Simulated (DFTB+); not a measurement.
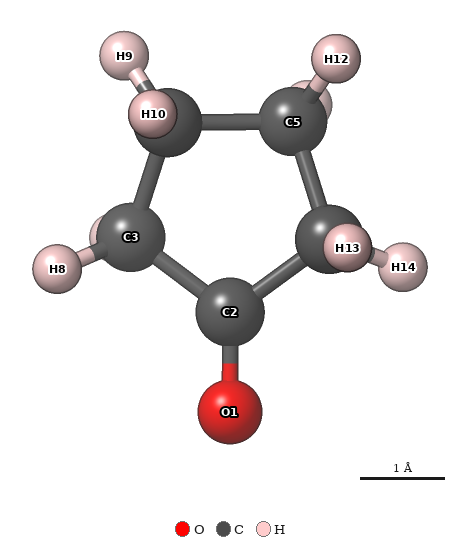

**Figure 1.** The input geometry (ball-and-stick view, seen on its broad side; atoms are numbered from 1 in the order of the input). Bond lengths as drawn: C–C 1.51 to 1.53 Å, C–H 1.09 Å and C–O 1.20 Å.

## Geometry relaxation of C5H8O (part 1 of 4)

- system: C5H8O, SMILES O=C1CCCC1
- method: DFTB2, R-SCC (DFTB+ 25.1)

The geometry comes from this level: GFN2-xTB.

### Input file (dftb_in.hsd)
```
Geometry {
  TypeNames {
    "O" "C" "H"
  }
  TypesAndCoordinates [Angstrom] {
    1 0.042410 -2.490000 0.562650
    2 0.020160 -1.318210 0.299380
    2 0.662880 -0.212150 1.110700
    2 0.620330 1.018740 0.210560
    2 -0.642900 0.811710 -0.628660
    2 -0.653380 -0.689470 -0.902960
    3 0.049360 -0.067570 2.003360
    3 1.662570 -0.492010 1.439190
    3 0.594770 1.949910 0.774450
    3 1.497760 1.035920 -0.438110
    3 -1.523610 1.089920 -0.047550
    3 -0.635030 1.404200 -1.541980
    3 -0.048650 -0.933850 -1.779760
    3 -1.646670 -1.107130 -1.061260
  }
}

Driver = GeometryOptimisation {
  Optimiser = Rational {}
  MaxSteps = 200
  Convergence {
    GradElem = 0.0001
  }
  AppendGeometries = Yes
}

Hamiltonian = DFTB {
  SCC = Yes
  SlaterKosterFiles = Type2FileNames {
    Prefix = "slakos/"
    Separator = ""
    Suffix = ".spl"
    LowerCaseTypeName = Yes
  }
  MaxAngularMomentum {
    O = "p"
    C = "p"
    H = "s"
  }
  SCCTolerance = 1e-08
}

Analysis {
  PrintForces = Yes
}

Options {
  WriteResultsTag = Yes
}

ParserOptions {
  ParserVersion = 14
}
```

Machine: 1 thread of AMD EPYC (Zen 5), 32 GiB of memory available, shared host.

Command:
```bash
dftb+ > run.log
```

### What the program printed
```
|  DFTB+ development version (commit: a23bfb2)

Reading input file 'dftb_in.hsd'
Parser version: 14

--------------------------------------------------------------------------------
Reading SK-files:
./slakos/oo.spl
./slakos/oc.spl
./slakos/oh.spl
./slakos/cc.spl
./slakos/ch.spl
./slakos/hh.spl
Done.

Processed input in HSD format written to 'dftb_pin.hsd'

Starting initialization...
--------------------------------------------------------------------------------
OpenMP threads:              1
Chosen random seed:          16652131
Current stacksize:           unlimited
Mode:                        Geometry optimisation relaxation
Self consistent charges:     Yes
SCC-tolerance:                 0.100000E-07
Max. scc iterations:                    100
Shell resolved Hubbard:      No
Spin polarisation:           No
Nr. of up electrons:            17.000000
Nr. of down electrons:          17.000000
Periodic boundaries:         No
Electronic solver:           Relatively robust
Mixer:                       Broyden mixer
Mixing parameter:                  0.200000
Nr. of chrg. vec. in memory:            100
Max. SCC-cycles:                        100
Max. nr. of geometry steps:             200
Electronic temperature:              0.100000E-07 H      0.272114E-06 eV
Initial charges:             Set automatically (system chrg:   0.000E+00)
Included shells:             O:  s, p
                             C:  s, p
                             H:  s
Extra options:
                             Mulliken analysis
                             Force calculation
Force type                   original

--------------------------------------------------------------------------------

***  Geometry step: 0

 iSCC Total electronic   Diff electronic      SCC error
    1   -0.15243702E+02    0.00000000E+00    0.69135991E+00
    2   -0.15262091E+02   -0.15243702E+02    0.42274527E+00
    3   -0.15272642E+02   -0.18389369E-01    0.70571277E-01
    4   -0.15272540E+02   -0.10550837E-01    0.10440353E+00
    5   -0.15273337E+02    0.10150151E-03    0.20314689E-01
    6   -0.15273364E+02   -0.79674552E-03    0.82416185E-02
    7   -0.15273370E+02   -0.27326394E-04    0.52548767E-03
    8   -0.15273370E+02   -0.52873554E-05    0.30050174E-04
    9   -0.15273370E+02   -0.22898304E-07    0.37032987E-04
   10   -0.15273370E+02   -0.21408297E-09    0.93535107E-05
   11   -0.15273370E+02   -0.81485041E-10    0.20187909E-05
   12   -0.15273370E+02   -0.65298877E-11    0.39630612E-07
   13   -0.15273370E+02   -0.27355895E-12    0.45552291E-08

Total Energy:                      -14.9356310196 H         -406.4192 eV
Extrapolated to 0K:                -14.9356310196 H         -406.4192 eV
Total Mermin free energy:          -14.9356310196 H         -406.4192 eV
Force related energy:              -14.9356310196 H         -406.4192 eV

total energy  -1.4935631E+01 H       energy change -1.4935631E+01 H
gradient norm  3.8942018E-02 H/a0    max. gradient  1.4464302E-02 H/a0
step length    0.0000000E+00 a0      max. step      0.0000000E+00 a0

--------------------------------------------------------------------------------

***  Geometry step: 1

 iSCC Total electronic   Diff electronic      SCC error
    1   -0.15265614E+02    0.00000000E+00    0.10181154E-01
    2   -0.15265618E+02    0.77559742E-02    0.69357815E-02
    3   -0.15265621E+02   -0.40407129E-05    0.11327263E-02
    4   -0.15265621E+02   -0.28143388E-05    0.10316032E-03
    5   -0.15265621E+02   -0.10854449E-06    0.60108025E-04
    6   -0.15265621E+02   -0.81191587E-09    0.11766534E-04
    7   -0.15265621E+02   -0.36706282E-09    0.58983056E-06
    8   -0.15265621E+02   -0.14429347E-10    0.26306373E-07
    9   -0.15265621E+02   -0.62172489E-13    0.16683095E-07
   10   -0.15265621E+02   -0.71054274E-14    0.18162361E-09

Total Energy:                      -14.9365591136 H         -406.4445 eV
Extrapolated to 0K:                -14.9365591136 H         -406.4445 eV
Total Mermin free energy:          -14.9365591136 H         -406.4445 eV
Force related energy:              -14.9365591136 H         -406.4445 eV

total energy  -1.4936559E+01 H       energy change -9.2809396E-04 H
gradient norm  1.3596911E-02 H/a0    max. gradient  5.4123762E-03 H/a0
step length    3.8883142E-02 a0      max. step      1.4442434E-02 a0

--------------------------------------------------------------------------------

***  Geometry step: 2

 iSCC Total electronic   Diff electronic      SCC error
    1   -0.15262699E+02    0.00000000E+00    0.30189621E-02
    2   -0.15262699E+02    0.29218534E-02    0.18104826E-02
    3   -0.15262700E+02   -0.63042413E-06    0.33472368E-03
    4   -0.15262700E+02   -0.42369446E-06    0.41461657E-04
    5   -0.15262700E+02   -0.16113535E-07    0.99985470E-05
    6   -0.15262700E+02   -0.16530777E-09    0.43256459E-05
    7   -0.15262700E+02   -0.30624392E-11    0.96374465E-07
    8   -0.15262700E+02   -0.95745634E-12    0.87749005E-08

Total Energy:                      -14.9367688361 H         -406.4502 eV
Extrapolated to 0K:                -14.9367688361 H         -406.4502 eV
Total Mermin free energy:          -14.9367688361 H         -406.4502 eV
Force related energy:              -14.9367688361 H         -406.4502 eV

total energy  -1.4936769E+01 H       energy change -2.0972252E-04 H
gradient norm  1.0895210E-02 H/a0    max. gradient  3.9233765E-03 H/a0
step length    2.0813200E-02 a0      max. step      7.9458850E-03 a0

--------------------------------------------------------------------------------

***  Geometry step: 3

 iSCC Total electronic   Diff electronic      SCC error
    1   -0.15255791E+02    0.00000000E+00    0.19749520E-02
    2   -0.15255791E+02    0.69090188E-02    0.13767244E-02
    3   -0.15255791E+02   -0.24614026E-06    0.13684723E-03
    4   -0.15255791E+02   -0.21057091E-06    0.37692115E-04
    5   -0.15255791E+02   -0.27859528E-08    0.40205878E-05
    6   -0.15255791E+02   -0.10967049E-09    0.49003982E-05
    7   -0.15255791E+02   -0.21422863E-11    0.14283176E-06
    8   -0.15255791E+02   -0.19966251E-11    0.88675435E-08

Total Energy:                      -14.9369970438 H         -406.4564 eV
Extrapolated to 0K:                -14.9369970438 H         -406.4564 eV
Total Mermin free energy:          -14.9369970438 H         -406.4564 eV
Force related energy:              -14.9369970438 H         -406.4564 eV

total energy  -1.4936997E+01 H       energy change -2.2820769E-04 H
gradient norm  1.0012760E-02 H/a0    max. gradient  3.1519926E-03 H/a0
step length    3.6590996E-02 a0      max. step      1.5087896E-02 a0

--------------------------------------------------------------------------------

***  Geometry step: 4

 iSCC Total electronic   Diff electronic      SCC error
    1   -0.15254147E+02    0.00000000E+00    0.48721437E-02
    2   -0.15254148E+02    0.16447347E-02    0.25589606E-02
    3   -0.15254149E+02   -0.18973918E-05    0.55975086E-03
    4   -0.15254149E+02   -0.80887665E-06    0.13761451E-04
    5   -0.15254149E+02   -0.21807367E-07    0.67854859E-05
    6   -0.15254149E+02   -0.21668001E-10    0.12415216E-05
    7   -0.15254149E+02   -0.76934015E-11    0.95534798E-07
    8   -0.15254149E+02   -0.12612134E-12    0.10499931E-07
    9   -0.15254149E+02   -0.88817842E-14    0.22946479E-08

Total Energy:                      -14.9371043889 H         -406.4593 eV
Extrapolated to 0K:                -14.9371043889 H         -406.4593 eV
Total Mermin free energy:          -14.9371043889 H         -406.4593 eV
Force related energy:              -14.9371043889 H         -406.4593 eV

total energy  -1.4937104E+01 H       energy change -1.0734512E-04 H
gradient norm  7.3174198E-03 H/a0    max. gradient  2.2356387E-03 H/a0
step length    2.7694619E-02 a0      max. step      1.0992410E-02 a0

--------------------------------------------------------------------------------

***  Geometry step: 5

 iSCC Total electronic   Diff electronic      SCC error
    1   -0.15252183E+02    0.00000000E+00    0.16608131E-02
    2   -0.15252183E+02    0.19660147E-02    0.11511396E-02
    3   -0.15252183E+02   -0.60764201E-07    0.63157587E-04
    4   -0.15252183E+02   -0.52040603E-07    0.11787425E-04
    5   -0.15252183E+02   -0.31178260E-09    0.20665409E-05
    6   -0.15252183E+02   -0.20113688E-10    0.66088847E-06
    7   -0.15252183E+02   -0.22204460E-12    0.26995059E-07
    8   -0.15252183E+02   -0.47961635E-13    0.14157674E-08

Total Energy:                      -14.9371558249 H         -406.4607 eV
Extrapolated to 0K:                -14.9371558249 H         -406.4607 eV
Total Mermin free energy:          -14.9371558249 H         -406.4607 eV
Force related energy:              -14.9371558249 H         -406.4607 eV

total energy  -1.4937156E+01 H       energy change -5.1435928E-05 H
gradient norm  5.2617535E-03 H/a0    max. gradient  2.2583820E-03 H/a0
step length    1.6842710E-02 a0      max. step      6.1898658E-03 a0

--------------------------------------------------------------------------------

***  Geometry step: 6

 iSCC Total electronic   Diff electronic      SCC error
    1   -0.15253166E+02    0.00000000E+00    0.18043155E-02
    2   -0.15253166E+02   -0.98237187E-03    0.89883053E-03
    3   -0.15253166E+02   -0.34463047E-06    0.30858952E-03
    4   -0.15253166E+02   -0.14723533E-06    0.23877470E-04
    5   -0.15253166E+02   -0.37771439E-08    0.36019935E-05
    6   -0.15253166E+02   -0.51372240E-10    0.12569892E-05
    7   -0.15253166E+02    0.92370556E-13    0.26076147E-07
    8   -0.15253166E+02   -0.71587181E-12    0.19188569E-08

Total Energy:                      -14.9371998780 H         -406.4619 eV
Extrapolated to 0K:                -14.9371998780 H         -406.4619 eV
Total Mermin free energy:          -14.9371998780 H         -406.4619 eV
Force related energy:              -14.9371998780 H         -406.4619 eV

total energy  -1.4937200E+01 H       energy change -4.4053158E-05 H
gradient norm  5.3850530E-03 H/a0    max. gradient  1.9606656E-03 H/a0
step length    1.5699673E-02 a0      max. step      5.4355954E-03 a0

--------------------------------------------------------------------------------

***  Geometry step: 7

 iSCC Total electronic   Diff electronic      SCC error
    1   -0.15254463E+02    0.00000000E+00    0.12534714E-02
    2   -0.15254464E+02   -0.12972454E-02    0.63513695E-03
    3   -0.15254464E+02   -0.15374793E-06    0.21331774E-03
    4   -0.15254464E+02   -0.67096588E-07    0.28023382E-04
    5   -0.15254464E+02   -0.22489743E-08    0.14995909E-05
    6   -0.15254464E+02   -0.38255621E-10    0.78432293E-06
    7   -0.15254464E+02   -0.27711167E-12    0.14637711E-07
    8   -0.15254464E+02   -0.31441516E-12    0.10958550E-08

Total Energy:                      -14.9372559487 H         -406.4634 eV
Extrapolated to 0K:                -14.9372559487 H         -406.4634 eV
Total Mermin free energy:          -14.9372559487 H         -406.4634 eV
Force related energy:              -14.9372559487 H         -406.4634 eV

total energy  -1.4937256E+01 H       energy change -5.6070638E-05 H
gradient norm  6.0402248E-03 H/a0    max. gradient  2.2471535E-03 H/a0
step length    2.4718531E-02 a0      max. step      1.0202916E-02 a0

--------------------------------------------------------------------------------

***  Geometry step: 8

 iSCC Total electronic   Diff electronic      SCC error
    1   -0.15255955E+02    0.00000000E+00    0.12566312E-02
    2   -0.15255955E+02   -0.14912452E-02    0.68629579E-03
    3   -0.15255955E+02   -0.12177367E-06    0.21337693E-03
    4   -0.15255955E+02   -0.63353996E-07    0.85217449E-05
    5   -0.15255955E+02   -0.25627340E-08    0.11770984E-05
    6   -0.15255955E+02   -0.57269745E-11    0.78967691E-06
    7   -0.15255955E+02   -0.44408921E-13    0.83317954E-07
    8   -0.15255955E+02   -0.79936058E-13    0.25408807E-08

Total Energy:                      -14.9373005483 H         -406.4646 eV
Extrapolated to 0K:                -14.9373005483 H         -406.4646 eV
Total Mermin free energy:          -14.9373005483 H         -406.4646 eV
Force related energy:              -14.9373005483 H         -406.4646 eV

total energy  -1.4937301E+01 H       energy change -4.4599633E-05 H
gradient norm  4.6783389E-03 H/a0    max. gradient  1.6642060E-03 H/a0
step length    2.5707194E-02 a0      max. step      1.1374363E-02 a0

--------------------------------------------------------------------------------

***  Geometry step: 9

 iSCC Total electronic   Diff electronic      SCC error
    1   -0.15256499E+02    0.00000000E+00    0.82660005E-03
    2   -0.15256499E+02   -0.54339157E-03    0.57990427E-03
    3   -0.15256499E+02   -0.36923876E-07    0.39103102E-04
    4   -0.15256499E+02   -0.31723724E-07    0.50778939E-05
    5   -0.15256499E+02   -0.11187318E-09    0.25115320E-05
    6   -0.15256499E+02   -0.89350749E-12    0.35602233E-06
    7   -0.15256499E+02   -0.16520119E-12    0.35100717E-07
    8   -0.15256499E+02   -0.17763568E-13    0.20545126E-08

Total Energy:                      -14.9373217317 H         -406.4652 eV
Extrapolated to 0K:                -14.9373217317 H         -406.4652 eV
Total Mermin free energy:          -14.9373217317 H         -406.4652 eV
Force related energy:              -14.9373217317 H         -406.4652 eV

total energy  -1.4937322E+01 H       energy change -2.1183415E-05 H
gradient norm  2.7135486E-03 H/a0    max. gradient  1.1114007E-03 H/a0
step length    1.5035497E-02 a0      max. step      6.8811126E-03 a0

--------------------------------------------------------------------------------

***  Geometry step: 10

 iSCC Total electronic   Diff electronic      SCC error
    1   -0.15256437E+02    0.00000000E+00    0.52744993E-03
    2   -0.15256437E+02    0.61212883E-04    0.37028962E-03
    3   -0.15256437E+02   -0.18716305E-07    0.70789138E-04
    4   -0.15256437E+02   -0.12547638E-07    0.15204945E-04
    5   -0.15256437E+02   -0.52743054E-09    0.14237210E-05
    6   -0.15256437E+02   -0.19777957E-10    0.85214709E-06
    7   -0.15256437E+02   -0.90594199E-13    0.18224914E-07
    8   -0.15256437E+02   -0.51514348E-13    0.11267446E-08

Total Energy:                      -14.9373314076 H         -406.4655 eV
Extrapolated to 0K:                -14.9373314076 H         -406.4655 eV
Total Mermin free energy:          -14.9373314076 H         -406.4655 eV
Force related energy:              -14.9373314076 H         -406.4655 eV

total energy  -1.4937331E+01 H       energy change -9.6758679E-06 H
gradient norm  2.2326039E-03 H/a0    max. gradient  7.3791921E-04 H/a0
step length    7.1515632E-03 a0      max. step      2.9223818E-03 a0

--------------------------------------------------------------------------------

***  Geometry step: 11

 iSCC Total electronic   Diff electronic      SCC error
    1   -0.15256167E+02    0.00000000E+00    0.38472576E-03
    2   -0.15256167E+02    0.27027787E-03    0.22677374E-03
    3   -0.15256167E+02   -0.10398299E-07    0.47985403E-04
    4   -0.15256167E+02   -0.59932752E-08    0.10496197E-04
    5   -0.15256167E+02   -0.30478375E-09    0.10684351E-05
    6   -0.15256167E+02   -0.16342483E-10    0.51133212E-06
    7   -0.15256167E+02   -0.62172489E-13    0.22083375E-07
    8   -0.15256167E+02   -0.17763568E-13    0.12809726E-08

Total Energy:                      -14.9373400241 H         -406.4657 eV
Extrapolated to 0K:                -14.9373400241 H         -406.4657 eV
Total Mermin free energy:          -14.9373400241 H         -406.4657 eV
Force related energy:              -14.9373400241 H         -406.4657 eV

total energy  -1.4937340E+01 H       energy change -8.6164727E-06 H
gradient norm  2.4450771E-03 H/a0    max. gradient  1.0433724E-03 H/a0
step length    7.4771577E-03 a0      max. step      2.6013708E-03 a0

--------------------------------------------------------------------------------

***  Geometry step: 12

 iSCC Total electronic   Diff electronic      SCC error
    1   -0.15255738E+02    0.00000000E+00    0.30816273E-03
    2   -0.15255738E+02    0.42944302E-03    0.19197214E-03
    3   -0.15255738E+02   -0.30424001E-08    0.33412056E-04
    4   -0.15255738E+02   -0.16913866E-08    0.65476522E-05
    5   -0.15255738E+02   -0.83577589E-10    0.30444504E-06
    6   -0.15255738E+02   -0.53965721E-11    0.13235796E-06
    7   -0.15255738E+02   -0.12434498E-13    0.35820250E-08

Total Energy:                      -14.9373499734 H         -406.4660 eV
Extrapolated to 0K:                -14.9373499734 H         -406.4660 eV
Total Mermin free energy:          -14.9373499734 H         -406.4660 eV
Force related energy:              -14.9373499734 H         -406.4660 eV

total energy  -1.4937350E+01 H       energy change -9.9493795E-06 H
gradient norm  2.6455954E-03 H/a0    max. gradient  1.0518413E-03 H/a0
step length    1.0610493E-02 a0      max. step      3.9601479E-03 a0

--------------------------------------------------------------------------------

***  Geometry step: 13
```

Cost: the DFTB+ run behind this (14 atoms in its input) took 0.6 s of wall time on one thread of AMD EPYC 9R45 (Zen 5). The machine was shared with other jobs.
